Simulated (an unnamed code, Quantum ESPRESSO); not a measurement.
# Band edges of 1T-MgF2, 1 layer under strain, part 2 of 2

Aim: band edges, gap and stiffness of 1T-MgF2, 1 layer under biaxial strain.

Quantum ESPRESSO 7.5; plane-wave DFT, PBE, GBRV ultrasoft pseudopotentials; geometry by the unnamed code with PAW datasets.

So far: The structure; Geometry from the unnamed code.

### 3. Running the series

Under ESM bc1 levels count from the vacuum, or from the mean of the two vacuum levels where the sheet has a dipole, so band edges at unlike strains can be compared.

Level of this step: plane-wave DFT, PBE, GBRV ultrasoft pseudopotentials (Quantum ESPRESSO 7.5).

The input, run.py:

```python
import json
import numpy as np
from ase import Atoms
from ase.calculators.espresso import Espresso, EspressoProfile

profile = EspressoProfile(command='mpirun -n 2 pw.x -nk 2', pseudo_dir='../pseudo')
pseudopotentials = {'F': 'f_pbe_v1.4.uspp.F.UPF', 'Mg': 'mg_pbe_v1.4.uspp.F.UPF'}
system = {'ecutwfc': 40, 'ecutrho': 200, 'occupations': 'smearing', 'smearing': 'fd', 'degauss': 0.002}


def calculator(name, kpts, **extra):
    data = dict(control=dict(tprnfor=True, verbosity='high', disk_io='none'),
                system=system | extra,
                electrons=dict(conv_thr=1e-09, mixing_beta=0.4, mixing_mode='plain',
                               electron_maxstep=100))
    return Espresso(profile=profile, directory=name, pseudopotentials=pseudopotentials, kpts=kpts, input_data=data)


def centre(atoms):
    z = atoms.positions[:, 2]
    atoms.positions[:, 2] -= (z.max() + z.min()) / 2  # ESM wants the slab about z = 0
    return atoms

sheet = Atoms(
    ['F', 'Mg', 'F'],
    scaled_positions=[
        [0.6666666667, 0.3333333333, 0.4438516188],
        [0.0000000000, 0.0000000000, 0.4999999984],
        [0.3333333333, 0.6666666667, 0.5561483829]],
    cell=[
        [3.109099683133, 0.000000000000, 0.000000000000],
        [-1.554549841567, 2.692559308491, 0.000000000000],
        [0.000000000000, 0.000000000000, 16.788854382000]],
    pbc=True)

rows = []
for strain in [-0.03, -0.015, 0.0, 0.015, 0.03]:
    atoms = sheet.copy()
    atoms.set_cell(sheet.cell.array * [[1 + strain], [1 + strain], [1]], scale_atoms=True)
    atoms = centre(atoms)
    atoms.calc = calculator(f's{strain:+.3f}', (12, 12, 1), assume_isolated='esm', esm_bc='bc1', nbnd=16)
    energy = atoms.get_potential_energy()
    levels = np.array([atoms.calc.get_eigenvalues(kpt=i) for i in range(len(atoms.calc.get_ibz_k_points()))])
    top, bottom = levels[:, 11].max(), levels[:, 12].min()
    direct = (levels[:, 12] - levels[:, 11]).min()
    rows.append([strain, energy, top, bottom, direct])
    print(f'strain {strain:+.3f}: E = {energy:.5f} eV, valence top {top:.3f}, conduction bottom {bottom:.3f}, '
          f'gap {bottom - top:.3f}, least direct gap {direct:.3f} eV')

x, energy, top, bottom, direct = np.array(rows).T
area = np.linalg.norm(np.cross(*sheet.cell[:2]))
stiffness = np.polyfit(x, energy, 2)[0] / area * 16.0218  # C11 + C12, heights clamped
print(f'valence and conduction edges move by {np.polyfit(x, top, 1)[0]:.2f} and {np.polyfit(x, bottom, 1)[0]:.2f} eV per unit biaxial strain')
print(f'C11 + C12 with clamped heights: {stiffness:.1f} N/m')
json.dump(dict(rows=rows, stiffness=stiffness), open('result.json', 'w'))
```

Run with:

```console
> OMP_NUM_THREADS=1 python run.py
```

The program printed:

```text
strain -0.030: E = -3033.94914 eV, valence top -9.907, conduction bottom -2.045, gap 7.862, least direct gap 8.132 eV
strain -0.015: E = -3033.99277 eV, valence top -9.834, conduction bottom -2.192, gap 7.642, least direct gap 7.896 eV
strain +0.000: E = -3034.00831 eV, valence top -9.761, conduction bottom -2.336, gap 7.424, least direct gap 7.666 eV
strain +0.015: E = -3033.99868 eV, valence top -9.688, conduction bottom -2.476, gap 7.212, least direct gap 7.440 eV
strain +0.030: E = -3033.96652 eV, valence top -9.615, conduction bottom -2.612, gap 7.003, least direct gap 7.220 eV
valence and conduction edges move by 4.87 and -9.45 eV per unit biaxial strain
C11 + C12 with clamped heights: 107.4 N/m
```

The input that ASE wrote for the first run, and its log:

```
&CONTROL
   verbosity        = 'high'
   tprnfor          = .true.
   disk_io          = 'none'
   pseudo_dir       = '../pseudo'
/
&SYSTEM
   nbnd             = 16
   ecutwfc          = 40
   ecutrho          = 200
   occupations      = 'smearing'
   degauss          = 0.002
   smearing         = 'fd'
   assume_isolated  = 'esm'
   esm_bc           = 'bc1'
   ntyp             = 2
   nat              = 3
   ibrav            = 0
/
&ELECTRONS
   electron_maxstep = 100
   conv_thr         = 1e-09
   mixing_mode      = 'plain'
   mixing_beta      = 0.4
/
&IONS
/
&CELL
/
&FCP
/
&RISM
/
ATOMIC_SPECIES
F 18.998403163 f_pbe_v1.4.uspp.F.UPF
Mg 24.305 mg_pbe_v1.4.uspp.F.UPF

K_POINTS automatic
12 12 1  0 0 0

CELL_PARAMETERS angstrom
3.01582669263901 0.00000000000000 0.00000000000000
-1.50791334631999 2.61178252923627 0.00000000000000
0.00000000000000 0.00000000000000 16.78885438200000

ATOMIC_POSITIONS angstrom
F 1.5079133465 0.8705941763 -0.9426670100  
Mg 0.0000000000 0.0000000000 -0.0000000411  
F -0.0000000002 1.7411883529 0.9426670100
```

```text
Program PWSCF v.7.5 starts
[citation notice left out]

     Parallel version (MPI & OpenMP), running on       2 processor cores
     Number of MPI processes:                 2
     Threads/MPI process:                     1

     MPI processes distributed on     1 nodes
[... 1 line left out ...]

Warning: card &CELL ignored
Warning: card &FCP ignored
Warning: card &RISM ignored

     Current dimensions of program PWSCF are:
     Max number of different atomic species (ntypx) = 10
     Max number of k-points (npk) =  40000
     Max angular momentum in pseudopotentials (lmaxx) =  4
     Message from routine setup:
     using ibrav=0 with symmetry is DISCOURAGED, use correct ibrav instead

     K-points division:     npool     =       2
     Subspace diagonalization in iterative solution of the eigenvalue problem:
     a serial algorithm will be used

     G-vector sticks info
     --------------------
     sticks:   dense  smooth     PW     G-vecs:    dense   smooth      PW
     Sum         439     361    109                42545    30535    5315

     Using Slab Decomposition

     bravais-lattice index     =            0
     lattice parameter (alat)  =       5.6991  a.u.
     unit-cell volume          =     892.4031 (a.u.)^3
     number of atoms/cell      =            3
     number of atomic types    =            2
     number of electrons       =        24.00
     number of Kohn-Sham states=           16
     kinetic-energy cutoff     =      40.0000  Ry
     charge density cutoff     =     200.0000  Ry
     scf convergence threshold =      1.0E-09
     mixing beta               =       0.4000
     number of iterations used =            8  plain     mixing
     Exchange-correlation=  SLA  PW   PBX  PBC
                           (   1   4   3   4   0   0   0)

     Effective Screening Medium Method
     =================================
     Boundary Conditions: Vacuum-Slab-Vacuum
     total charge in unit cell        =   0.0000
     grid points for fit at edges     =        4

[... 10 lines left out ...]
     PseudoPot. # 1 for F  read from file:
     ../pseudo/f_pbe_v1.4.uspp.F.UPF
     Pseudo is Ultrasoft, Zval =  7.0
     Generated by new atomic code, or converted to UPF format
     Using radial grid of  799 points,  4 beta functions with:
                l(1) =   0
                l(2) =   0
                l(3) =   1
                l(4) =   1
     Q(r) pseudized with  8 coefficients,  rinner =    0.950   0.950   0.950

     PseudoPot. # 2 for Mg read from file:
     ../pseudo/mg_pbe_v1.4.uspp.F.UPF
     Pseudo is Ultrasoft, Zval = 10.0
     Generated by new atomic code, or converted to UPF format
     Using radial grid of  821 points,  7 beta functions with:
                l(1) =   0
                l(2) =   0
                l(3) =   0
                l(4) =   1
                l(5) =   1
                l(6) =   2
                l(7) =   2
[... 490 lines left out ...]

[... 1 line left out ...]

     End of self-consistent calculation

          k = 0.0000 0.0000 0.0000 (  3795 PWs)   bands (ev):

   -80.4195 -47.2128 -47.1760 -47.1760 -30.2490 -29.3198 -12.0083 -10.9362
   -10.9362 -10.2584 -10.2584 -10.1766  -2.0448  -0.6925  -0.1960   0.9846

     occupation numbers
     1.0000   1.0000   1.0000   1.0000   1.0000   1.0000   1.0000   1.0000
     1.0000   1.0000   1.0000   1.0000   0.0000   0.0000   0.0000   0.0000

[... 108 lines left out ...]

     the Fermi energy is    -5.2709 ev

!    total energy              =    -222.99116820 Ry
     estimated scf accuracy    <          9.8E-10 Ry
     smearing contrib. (-TS)   =       0.00000000 Ry
     internal energy E=F+TS    =    -222.99116820 Ry

     The total energy is F=E-TS. E is the sum of the following terms:
     one-electron contribution =     328.75505259 Ry
     hartree contribution      =    -166.61514657 Ry
     xc contribution           =     -35.94118050 Ry
     ewald contribution        =    -349.18989372 Ry

     convergence has been achieved in  16 iterations

     Forces acting on atoms (cartesian axes, Ry/au):

     atom    1 type  1   force =     0.00000000    0.00000000   -0.01482089
     atom    2 type  2   force =    -0.00000000    0.00000000    0.00000000
     atom    3 type  1   force =     0.00000000   -0.00000000    0.01482089
     The non-local contrib.  to forces
     atom    1 type  1   force =    -0.00000000   -0.00000000    0.84939766
     atom    2 type  2   force =     0.00000000    0.00000000    0.00000000
     atom    3 type  1   force =     0.00000000    0.00000000   -0.84939766
     The ionic contribution  to forces
     atom    1 type  1   force =    -0.00000000    0.00000000  -45.22912193
     atom    2 type  2   force =    -0.00000000   -0.00000000   -0.00000117
     atom    3 type  1   force =     0.00000000   -0.00000000   45.22912310
     The local contribution  to forces
     atom    1 type  1   force =    -0.00000002    0.00000001   44.36496146
     atom    2 type  2   force =    -0.00000000   -0.00000000    0.00002142
     atom    3 type  1   force =     0.00000002   -0.00000001  -44.36495804
     The core correction contribution to forces
     atom    1 type  1   force =     0.00000000    0.00000000    0.00000000
     atom    2 type  2   force =     0.00000000    0.00000000    0.00000000
     atom    3 type  1   force =     0.00000000    0.00000000    0.00000000
     The Hubbard contrib.    to forces
     atom    1 type  1   force =     0.00000000    0.00000000    0.00000000
     atom    2 type  2   force =     0.00000000    0.00000000    0.00000000
     atom    3 type  1   force =     0.00000000    0.00000000    0.00000000
     The SCF correction term to forces
     atom    1 type  1   force =    -0.00000000    0.00000000   -0.00005577
     atom    2 type  2   force =     0.00000000    0.00000000   -0.00000000
     atom    3 type  1   force =     0.00000000   -0.00000000    0.00005577

     Total force =     0.020960     Total SCF correction =     0.000079
     Message from routine punch:
     Nothing written, as per user request (disk_io='none')

[... 1 line left out ...]

[... 1 line left out ...]

[... 1 line left out ...]

[... 3 lines left out ...]

[... 1 line left out ...]

[... 2 lines left out ...]

[... 1 line left out ...]

[... 1 line left out ...]

=------------------------------------------------------------------------------=
   JOB DONE.
=------------------------------------------------------------------------------=
```

This step gave:

```
biaxial stiffness : 107.4 N/m
```

The band edge from the vacuum level by biaxial strain:

```csv
biaxial strain (%),valence top (eV),conduction bottom (eV)
-3.00,-9.91,-2.04
-1.50,-9.83,-2.19
0.00,-9.76,-2.34
1.50,-9.69,-2.48
3.00,-9.61,-2.61
```

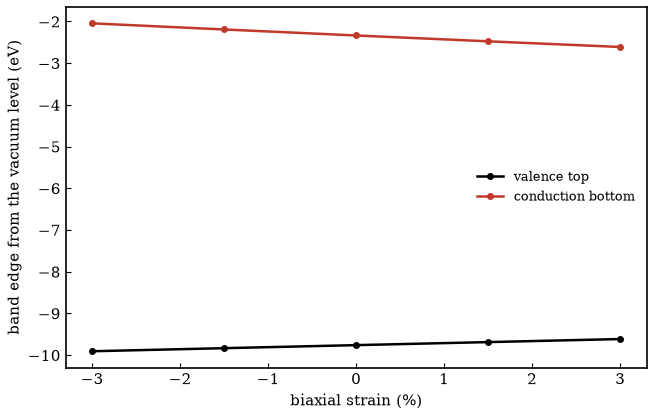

Band edge from the vacuum level against biaxial strain.

Gap against biaxial strain:

```csv
biaxial strain (%),on the mesh (eV),least direct (eV)
-3.00,7.86,8.13
-1.50,7.64,7.90
0.00,7.42,7.67
1.50,7.21,7.44
3.00,7.00,7.22
```

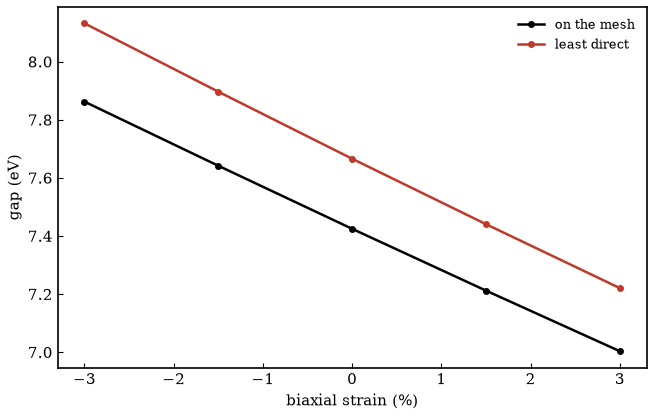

Gap, plotted against biaxial strain.

Energy over the lowest against biaxial strain:

```csv
biaxial strain (%),energy over the lowest (meV)
-3.00,59.2
-1.50,15.5
0.00,0
1.50,9.63
3.00,41.8
```

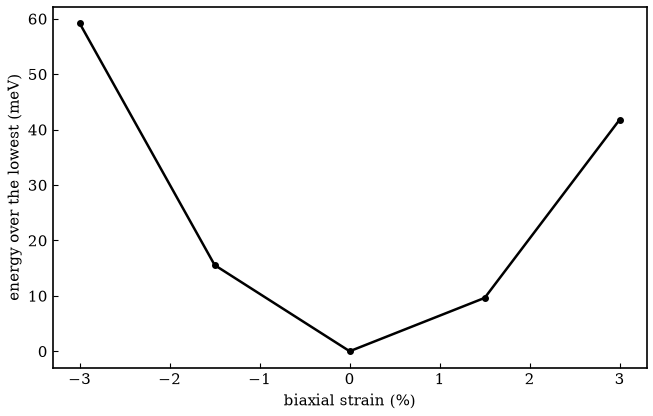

Energy over the lowest, plotted against biaxial strain.

### 4. Running the series: PBE, SSSP efficiency

Level of this step: plane-wave DFT, PBE, SSSP efficiency pseudopotentials (Quantum ESPRESSO 7.5).

run.py is the input of step 3 with these lines changed:

```diff
@@ -6,4 +6,4 @@
 profile = EspressoProfile(command='mpirun -n 2 pw.x -nk 2', pseudo_dir='../pseudo')
-pseudopotentials = {'F': 'f_pbe_v1.4.uspp.F.UPF', 'Mg': 'mg_pbe_v1.4.uspp.F.UPF'}
-system = {'ecutwfc': 40, 'ecutrho': 200, 'occupations': 'smearing', 'smearing': 'fd', 'degauss': 0.002}
+pseudopotentials = {'F': 'f_pbe_v1.4.uspp.F.UPF', 'Mg': 'Mg.pbe-n-kjpaw_psl.0.3.0.UPF'}
+system = {'ecutwfc': 45, 'ecutrho': 360, 'occupations': 'smearing', 'smearing': 'fd', 'degauss': 0.002}
 
@@ -40,7 +40,7 @@
     atoms = centre(atoms)
-    atoms.calc = calculator(f's{strain:+.3f}', (12, 12, 1), assume_isolated='esm', esm_bc='bc1', nbnd=16)
+    atoms.calc = calculator(f's{strain:+.3f}', (12, 12, 1), assume_isolated='esm', esm_bc='bc1', nbnd=12)
     energy = atoms.get_potential_energy()
     levels = np.array([atoms.calc.get_eigenvalues(kpt=i) for i in range(len(atoms.calc.get_ibz_k_points()))])
-    top, bottom = levels[:, 11].max(), levels[:, 12].min()
-    direct = (levels[:, 12] - levels[:, 11]).min()
+    top, bottom = levels[:, 7].max(), levels[:, 8].min()
+    direct = (levels[:, 8] - levels[:, 7]).min()
     rows.append([strain, energy, top, bottom, direct])
```

Run with:

```console
> OMP_NUM_THREADS=1 python run.py
```

The program printed:

```text
strain -0.030: E = -1786.26321 eV, valence top -9.902, conduction bottom -2.049, gap 7.854, least direct gap 8.122 eV
strain -0.015: E = -1786.30432 eV, valence top -9.829, conduction bottom -2.196, gap 7.633, least direct gap 7.887 eV
strain +0.000: E = -1786.31684 eV, valence top -9.757, conduction bottom -2.341, gap 7.416, least direct gap 7.656 eV
strain +0.015: E = -1786.30379 eV, valence top -9.684, conduction bottom -2.481, gap 7.203, least direct gap 7.431 eV
strain +0.030: E = -1786.26793 eV, valence top -9.612, conduction bottom -2.618, gap 6.994, least direct gap 7.210 eV
valence and conduction edges move by 4.84 and -9.49 eV per unit biaxial strain
C11 + C12 with clamped heights: 109.1 N/m
```

Numbers from this step:

```
biaxial stiffness : 109.1 N/m
```

The band edge from the vacuum level by biaxial strain:

```csv
biaxial strain (%),valence top (eV),conduction bottom (eV)
-3.00,-9.90,-2.05
-1.50,-9.83,-2.20
0.00,-9.76,-2.34
1.50,-9.68,-2.48
3.00,-9.61,-2.62
```

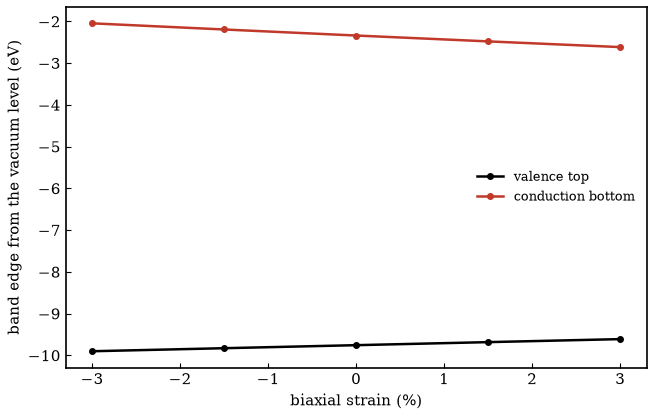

Band edge from the vacuum level against biaxial strain.

Table of gap by biaxial strain:

```csv
biaxial strain (%),on the mesh (eV),least direct (eV)
-3.00,7.85,8.12
-1.50,7.63,7.89
0.00,7.42,7.66
1.50,7.20,7.43
3.00,6.99,7.21
```

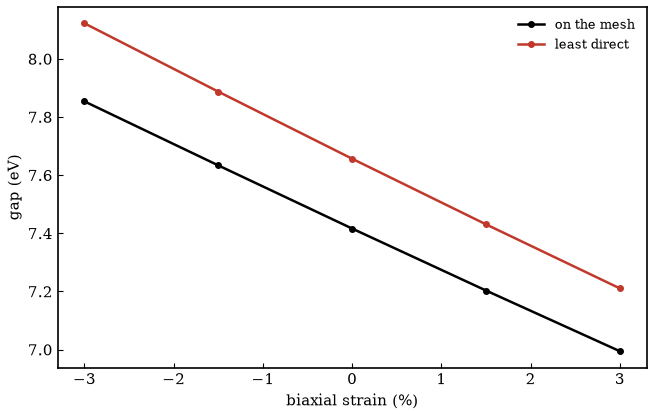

Gap, plotted against biaxial strain.

The energy over the lowest by biaxial strain:

```csv
biaxial strain (%),energy over the lowest (meV)
-3.00,53.6
-1.50,12.5
0.00,0
1.50,13.1
3.00,48.9
```

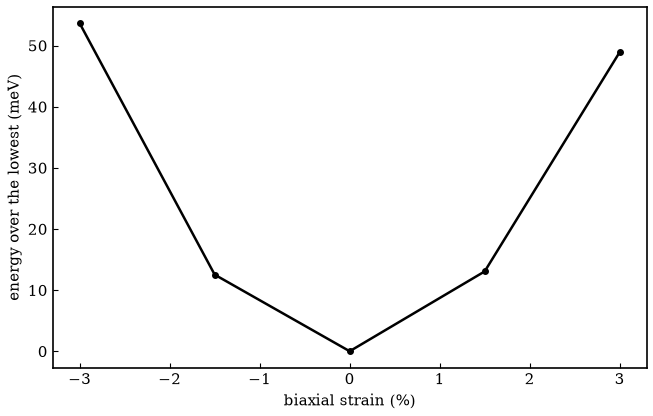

Energy over the lowest, plotted against biaxial strain.

### 5. By hand

Under equal strain ε in the plane, E = A (C11 + C12) ε². From the points at ±1.5 %: d²E/dε² = (15.54 + 9.63 − 2 × 0.00) meV / 0.015² = 112 eV, and 112/(2 × 8.371 Å²) × 16.02 = 107 N/m.

### 6. Outcome

```json
{"C11 + C12, heights clamped, PBE, GBRV ultrasoft": "107 N/m", "gap on the mesh at zero strain, PBE, GBRV ultrasoft": "7.42 eV", "valence top below the vacuum at zero strain, PBE, GBRV ultrasoft": "9.76 eV", "shift of the valence top per unit biaxial strain, PBE, GBRV ultrasoft": "4.9 eV", "shift of the conduction bottom per unit biaxial strain, PBE, GBRV ultrasoft": "-9.5 eV", "C11 + C12, heights clamped, PBE, SSSP efficiency": "109 N/m", "gap on the mesh at zero strain, PBE, SSSP efficiency": "7.42 eV", "valence top below the vacuum at zero strain, PBE, SSSP efficiency": "9.76 eV", "shift of the valence top per unit biaxial strain, PBE, SSSP efficiency": "4.8 eV", "shift of the conduction bottom per unit biaxial strain, PBE, SSSP efficiency": "-9.5 eV"}
```

In words: The sheet's biaxial stiffness comes to 107 N/m and its gap at zero strain to 7.42 eV (PBE, GBRV ultrasoft). From −3 % to +3 % the gap on the mesh goes from 7.86 to 7.00 eV; it is indirect at every strain. Heights are clamped under strain, which makes a sheet with several atomic planes too stiff. Semilocal gaps are too small.

[Logs are printed without paths, hosts, clocks, repeated set-up lines and the standing remarks that a program may print on its own settings, such as how far it seeks lower states.]

[Hosts, paths, dates, database ids (printed as entryN), source tags and the programs' standing remarks are cut or masked in the printed files.]

[Maps of the electrostatic potential energy from the unnamed code leave out the sawtooth potential of an applied field or a dipole correction, so their vacuum need not be flat; planar profiles and work functions include it.]
